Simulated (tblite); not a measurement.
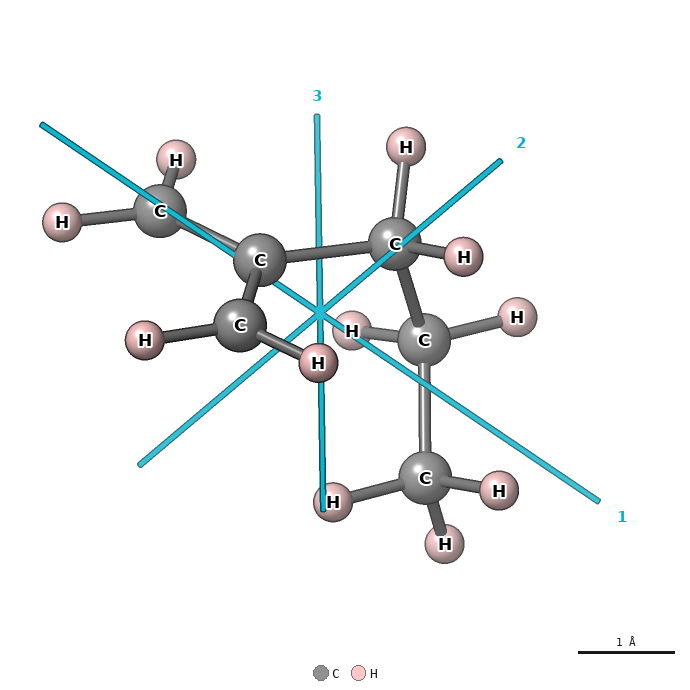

The three principal axes of inertia are drawn and numbered. Distant atoms are faded towards the background colour. The species is neutral and a spin doublet. The computed structure is the end point of a GFN2-xTB optimisation. A GFN2-xTB frequency run at this geometry shows a minimum. Masses are those of the most abundant isotopes; constants are for the rigid equilibrium geometry.

Question: Which line is the a axis (least moment of inertia), which b and which c?

Answer: a is line 1, b is line 3, c is line 2; the moments are 94.9, 202, 236 u Å².

Question: Classify the rotor and give the rotational constants (cm⁻¹).

Answer: An asymmetric top (C1): A = 0.178, B = 0.0835, C = 0.0714 cm⁻¹. Ray's parameter κ is −0.77, nearer the prolate limit.

Cost: the GFN2-xTB harmonic vibrations run behind this (17 atoms in its input) took 0.44 s (wall time) on one thread of Intel Xeon at 2.6 GHz, with a peak memory of 0.18 GiB. The host was shared, so the time is rough.
